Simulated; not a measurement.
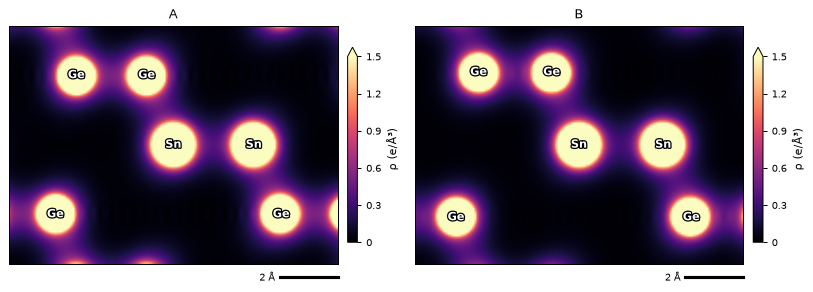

SnGe$_{2}$. The valence charge density (pseudo) of two cells that differ in size, on the (110) plane of each (indices in the axes of the calculation cell), at one length scale and on one colour scale; one has 25.5 and the other 28.9 Å³ an atom.

The calculation used DFT PBE, scalar-relativistic, plane waves, PAW.

The density is the valence pseudo-density of a PAW calculation; it isn't the true density close to the nuclei.

Which is the denser cell? Describe the effect of the change.

Panel A is the smaller cell, by 12 % in volume. From the larger cell to the smaller, the shortest Sn–Sn contact goes from 2.91 to 2.77 Å, and the density at its midpoint from 0.32 to 0.39 e/Å³; Sn–Ge goes from 2.68 to 2.58 Å, and the density at its midpoint from 0.4 to 0.46 e/Å³; Ge–Ge goes from 2.52 to 2.43 Å, and the density at its midpoint from 0.45 to 0.53 e/Å³; the pressure goes from −1.3 to 6 GPa.

Of two timed runs behind this (PBE fixed-volume relaxation; inputs of 6 atoms), the shorter needed 5.1 min of wall time and the longer 5.6 min, on one thread of Intel Xeon at 2.5 GHz (Skylake/Cascade Lake). The hosts were shared with other jobs. The program was a development build.
